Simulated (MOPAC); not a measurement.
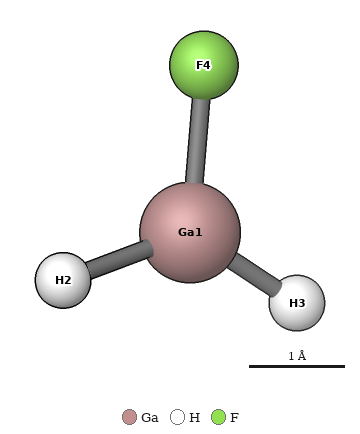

The structure as given in the input (ball-and-stick view, seen at a tilt; atoms are numbered from 1 in the order of the input). Sticks mark near contacts.

# Geometry relaxation, with input and output: GaH$_{2}$F

System: GaH$_{2}$F, SMILES [H][Ga]([H])[F].
Method: PM6-DH+, closed shell, dispersion DH+, COSMO solvent dmso (MOPAC 23.2.5).

The atoms were displaced at random from an optimised geometry.

### What the program printed
```
MOPAC v23.2.5
PM6-DH+ CALCULATION RESULTS

 *  PM6-DH+    - CORRECT DISPERSION AND HYDROGEN BOND TERMS USING PM6-DH+
 *  EPS=46.8   - USE COSMO IMPLICIT SOLVATION MODEL
 *  BFGS       - USE THE BFGS GEOMETRY OPTIMIZER
 *  THREADS=1  - MULTI-THREADING NOT USED
 *  CYCLES=    - DO A MAXIMUM OF 300 STEPS
 *  GNORM      - EXIT WHEN GRADIENT NORM DROPS BELOW 0.500
 *  AUX        - OUTPUT AUXILIARY INFORMATION
 *  GRADIENTS  - ALL GRADIENTS TO BE PRINTED
PM6-DH+ BFGS GNORM=0.5 EPS=46.8 GRADIENTS CYCLES=300 AUX(PRECISION=6) T=10M THREADS=1
 job FGaH2

   ATOM   CHEMICAL          X               Y               Z
  NUMBER   SYMBOL      (ANGSTROMS)     (ANGSTROMS)     (ANGSTROMS)

     1      Ga          0.05295500  *   0.14838300  *  -0.01250000  *
     2       H          1.64612400  *  -0.07466400  *   0.01911600  *
     3       H         -0.74948800  *   1.36902200  *   0.05437100  *
     4       F         -0.79731700  *  -1.39929400  *   0.07675400  *

          CARTESIAN COORDINATES

    NO.       ATOM           X           Y           Z

     1        Ga          0.0530      0.1484     -0.0125
     2         H          1.6461     -0.0747      0.0191
     3         H         -0.7495      1.3690      0.0544
     4         F         -0.7973     -1.3993      0.0768

 "Third-Generation Hydrogen-Bonding Corrections for Semiempirical QM Methods and Force Fields"

           Empirical Formula: H2 Ga F  =     4 atoms

      MOLECULAR POINT GROUP   :   Cs

      RHF CALCULATION, NO. OF DOUBLY OCCUPIED LEVELS = 6

          Geometry optimization using BFGS

          *********************************************
          *                                           *
          *                 WARNING                   *
          *                                           *
          *********************************************

          Dispersion parameters missing for Gallium

          *********************************************
          *                                           *
          *              END OF WARNING               *
          *                                           *
          *********************************************

 CYCLE:     1 TIME:   0.004 TIME LEFT: 10.00M  GRAD.:    18.035 HEAT: -64.94682
 CYCLE:     2 TIME:   0.004 TIME LEFT: 10.00M  GRAD.:    14.740 HEAT: -65.32078
 CYCLE:     3 TIME:   0.004 TIME LEFT: 10.00M  GRAD.:     8.769 HEAT: -65.56653
 CYCLE:     4 TIME:   0.004 TIME LEFT: 10.00M  GRAD.:     8.769 HEAT: -65.74627
 CYCLE:     5 TIME:   0.004 TIME LEFT: 10.00M  GRAD.:     8.509 HEAT: -65.78098
 CYCLE:     6 TIME:   0.004 TIME LEFT: 10.00M  GRAD.:     3.023 HEAT: -65.82506
 CYCLE:     7 TIME:   0.000 TIME LEFT: 10.00M  GRAD.:     2.475 HEAT: -65.85094
 CYCLE:     8 TIME:   0.004 TIME LEFT: 10.00M  GRAD.:     2.934 HEAT: -65.86754
 CYCLE:     9 TIME:   0.004 TIME LEFT: 10.00M  GRAD.:     1.762 HEAT: -65.87605
 CYCLE:    10 TIME:   0.004 TIME LEFT: 10.00M  GRAD.:     0.525 HEAT: -65.87738
 TEST ON GRADIENT SATISFIED
PETERS TEST SATISFIED

 -------------------------------------------------------------------------------
 PM6-DH+ BFGS GNORM=0.5 EPS=46.8 GRADIENTS CYCLES=300 AUX(PRECISION=6) T=10M THREADS=1
 job FGaH2

     PETERS TEST WAS SATISFIED IN BFGS OPTIMIZATION
     SCF FIELD WAS ACHIEVED

                              PM6-DH+ CALCULATION

          FINAL HEAT OF FORMATION =        -65.87761 KCAL/MOL =    -275.63191 KJ/MOL
          VAN DER WAALS AREA      =         75.24 SQUARE ANGSTROMS

          DIELECTRIC ENERGY       =         -0.34900 EV
          COSMO AREA              =         75.24 SQUARE ANGSTROMS
          COSMO VOLUME            =         57.35 CUBIC ANGSTROMS

          GRADIENT NORM           =          0.39389          =       0.19695 PER ATOM
          IONIZATION POTENTIAL    =         12.879396 EV
          HOMO LUMO ENERGIES (EV) =        -12.879 -0.453
          NO. OF FILLED LEVELS    =          6
          MOLECULAR WEIGHT        =         90.7492         POINT GROUP:  C2v

          MOLECULAR DIMENSIONS (Angstroms)

            Atom       Atom       Distance
            H     3    H     2     2.80919
            F     4    H     3     2.27230
            H     2   Ga     1     0.00080

          SCF CALCULATIONS        =         17

          WALL-CLOCK TIME         =      0.051 SECONDS
          COMPUTATION TIME        =      0.037 SECONDS

          LARGEST ATOMIC GRADIENTS

          Atom     Label                     Cartesian Gradients           Cartesian Coordinates       |Gradient|
                                           X          Y          Z        X          Y          Z

             3       H                   0.276     -0.016     -0.014   -0.81900    1.33268    0.02943      0.277
             4       F                  -0.145      0.160      0.061   -0.82484   -1.34025    0.00735      0.225
             1      Ga                  -0.127     -0.068     -0.022    0.11844    0.18165    0.01393      0.146
             2       H                  -0.004     -0.076     -0.025    1.56575   -0.15178   -0.00008      0.080

       FINAL  POINT  AND  DERIVATIVES

   PARAMETER     ATOM    TYPE            VALUE        GRADIENT
      1          1 Ga    CARTESIAN X     0.118441     -0.127488  KCAL/ANGSTROM
      2          1 Ga    CARTESIAN Y     0.181652     -0.068078  KCAL/ANGSTROM
      3          1 Ga    CARTESIAN Z     0.013930     -0.022491  KCAL/ANGSTROM
      4          2  H    CARTESIAN X     1.565753     -0.003542  KCAL/ANGSTROM
      5          2  H    CARTESIAN Y    -0.151776     -0.076087  KCAL/ANGSTROM
      6          2  H    CARTESIAN Z    -0.000083     -0.024661  KCAL/ANGSTROM
      7          3  H    CARTESIAN X    -0.819001      0.276318  KCAL/ANGSTROM
      8          3  H    CARTESIAN Y     1.332677     -0.016050  KCAL/ANGSTROM
      9          3  H    CARTESIAN Z     0.029430     -0.014163  KCAL/ANGSTROM
     10          4  F    CARTESIAN X    -0.824842     -0.145289  KCAL/ANGSTROM
     11          4  F    CARTESIAN Y    -1.340247      0.160213  KCAL/ANGSTROM
     12          4  F    CARTESIAN Z     0.007346      0.061315  KCAL/ANGSTROM

   ATOM   CHEMICAL          X               Y               Z
  NUMBER   SYMBOL      (ANGSTROMS)     (ANGSTROMS)     (ANGSTROMS)

     1      Ga          0.11844146  *   0.18165208  *   0.01393042  *
     2       H          1.56575341  *  -0.15177638  *  -0.00008270  *
     3       H         -0.81900136  *   1.33267679  *   0.02942974  *
     4       F         -0.82484198  *  -1.34024671  *   0.00734633  *

                             CARTESIAN COORDINATES

   1   Ga        0.118441462     0.181652079     0.013930422
   2    H        1.565753411    -0.151776378    -0.000082705
   3    H       -0.819001359     1.332676794     0.029429743
   4    F       -0.824841985    -1.340246707     0.007346335

           Empirical Formula: H2 Ga F  =     4 atoms

      MOLECULAR POINT GROUP   :   C2v

                  EIGENVALUES
 -38.68444 -18.93928 -15.48988 -14.86862 -13.63796 -12.87940  -0.45306   1.13367
   2.98552   4.84873

              NET ATOMIC CHARGES AND DIPOLE CONTRIBUTIONS

  ATOM NO.   TYPE          CHARGE      No. of ELECS.   s-Pop       p-Pop
    1         Ga           0.166199        2.8338     1.32276     1.51104
    2          H           0.151116        0.8489     0.84888
    3          H           0.151519        0.8485     0.84848
    4          F          -0.468834        7.4688     1.96500     5.50383
 DIPOLE           X         Y         Z       TOTAL
 POINT-CHG.     2.492     4.023     0.016     4.732
 HYBRID        -0.437    -0.702     0.002     0.827
 SUM            2.056     3.320     0.017     3.905

          ATOMIC ORBITAL ELECTRON POPULATIONS

     Atom    s        px        py        pz
    1 Ga   1.32276   0.84390   0.61631   0.05083
    2  H   0.84888
    3  H   0.84848
    4  F   1.96500   1.87351   1.68104   1.94928

 *                    *
 * JOB ENDED NORMALLY *
 *                    *

 TOTAL JOB TIME:             0.05 SECONDS

 == MOPAC DONE ==
```

### Trajectory as extended XYZ (Å, eV, eV/Å), 10 frames, from step=0 to step=9
```
4
Properties=species:S:1:pos:R:3:forces:R:3 step=0 energy=-2.81636
Ga    0.0898    0.1464    0.0181    0.2726   0.1028  -0.0498
H     1.5780   -0.0650   -0.0043   -0.3631  -0.1734   0.0230
H    -0.7668    1.3735    0.0070   -0.1108  -0.3559   0.0236
F    -0.8125   -1.4101    0.0352    0.2013   0.4264   0.0032
4
Properties=species:S:1:pos:R:3:forces:R:3 step=1 energy=-2.83258
Ga    0.0983    0.1512    0.0150   -0.0130   0.4912  -0.0065
H     1.5544   -0.0866   -0.0021    0.2132  -0.1862   0.0011
H    -0.7722    1.3636    0.0157   -0.1057  -0.2532   0.0063
F    -0.7973   -1.3871    0.0336   -0.0945  -0.0517  -0.0009
4
Properties=species:S:1:pos:R:3:forces:R:3 step=2 energy=-2.84323
Ga    0.1026    0.1684    0.0134    0.0331  -0.0378   0.0144
H     1.5499   -0.1165   -0.0013    0.2249  -0.1176  -0.0067
H    -0.7784    1.3534    0.0220   -0.2467   0.0314  -0.0013
F    -0.7972   -1.3793    0.0313   -0.0114   0.1240  -0.0064
4
Properties=species:S:1:pos:R:3:forces:R:3 step=3 energy=-2.85103
Ga    0.1072    0.1776    0.0151    0.2549  -0.0155   0.0689
H     1.5537   -0.1520   -0.0026    0.0655  -0.0651  -0.0009
H    -0.7932    1.3475    0.0241   -0.1900   0.0564   0.0247
F    -0.7973   -1.3656    0.0210   -0.1305   0.0242  -0.0927
4
Properties=species:S:1:pos:R:3:forces:R:3 step=4 energy=-2.85253
Ga    0.1103    0.1831    0.0167    0.2679  -0.1448  -0.0263
H     1.5553   -0.1728   -0.0031   -0.0263   0.0641   0.0121
H    -0.8021    1.3440    0.0273   -0.1476   0.0838   0.0117
F    -0.7983   -1.3576    0.0049   -0.0939  -0.0031   0.0025
4
Properties=species:S:1:pos:R:3:forces:R:3 step=5 energy=-2.85445
Ga    0.1137    0.1816    0.0136    0.0755  -0.0496   0.0112
H     1.5566   -0.1728   -0.0013    0.0134   0.0472  -0.0029
H    -0.8085    1.3445    0.0334   -0.0375  -0.0334  -0.0039
F    -0.8044   -1.3562    0.0099   -0.0515   0.0358  -0.0044
4
Properties=species:S:1:pos:R:3:forces:R:3 step=6 energy=-2.85557
Ga    0.1155    0.1799    0.0141   -0.0113   0.0204   0.0053
H     1.5590   -0.1676   -0.0016    0.0269   0.0288  -0.0005
H    -0.8122    1.3433    0.0312    0.0141  -0.0842  -0.0021
F    -0.8105   -1.3533    0.0109   -0.0297   0.0349  -0.0028
4
Properties=species:S:1:pos:R:3:forces:R:3 step=7 energy=-2.85629
Ga    0.1173    0.1793    0.0144   -0.0574   0.0518   0.0013
H     1.5623   -0.1597   -0.0014    0.0261   0.0088   0.0011
H    -0.8157    1.3396    0.0294    0.0340  -0.0871  -0.0003
F    -0.8188   -1.3479    0.0114   -0.0026   0.0265  -0.0021
4
Properties=species:S:1:pos:R:3:forces:R:3 step=8 energy=-2.85666
Ga    0.1183    0.1800    0.0142   -0.0408   0.0383   0.0003
H     1.5649   -0.1536   -0.0009    0.0140  -0.0008   0.0014
H    -0.8179    1.3354    0.0288    0.0167  -0.0453   0.0006
F    -0.8247   -1.3426    0.0104    0.0101   0.0079  -0.0023
4
Properties=species:S:1:pos:R:3:forces:R:3 step=9 energy=-2.85671
Ga    0.1184    0.1810    0.0140   -0.0081   0.0141   0.0007
H     1.5656   -0.1520   -0.0004    0.0042   0.0005   0.0012
H    -0.8185    1.3333    0.0291   -0.0047  -0.0107   0.0006
F    -0.8255   -1.3405    0.0088    0.0086  -0.0040  -0.0025
```

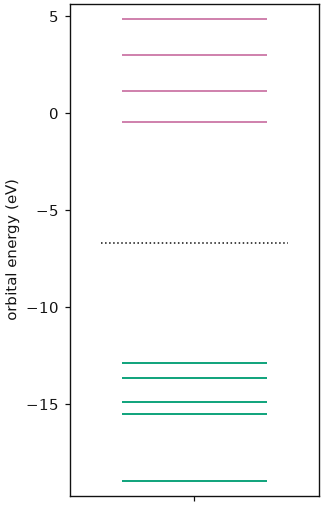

Orbital energies near the frontier; the dotted line parts filled from empty levels, and levels within 0.02 eV of each other stand side by side. Highest filled −12.88 eV, lowest empty −0.45 eV, 12.43 eV apart.

This output came from the following input.

### Input file (mol.mop)
```
PM6-DH+ BFGS GNORM=0.5 EPS=46.8 GRADIENTS CYCLES=300 AUX(PRECISION=6) T=10M THREADS=1
job FGaH2

Ga     0.052955 1     0.148383 1    -0.012500 1
H      1.646124 1    -0.074664 1     0.019116 1
H     -0.749488 1     1.369022 1     0.054371 1
F     -0.797317 1    -1.399294 1     0.076754 1
```

Launched with:
```bash
mopac mol.mop
```

### Summary

| quantity | value |
| --- | --- |
| outcome | converged |
| heat of formation | −65.88 kcal/mol |
| basis functions | 10 |
| largest force | 0.012 eV/Å |
| HOMO | −12.88 eV |
| LUMO | −0.45 eV |
| dipole moment | 3.91 D |
| hardware | 1 thread of Intel Xeon (Sapphire Rapids), 128 GiB of memory available, shared host |
| peak memory | 0.11 GiB |

### Remarks

MOPAC's energies along a path are heats of formation.
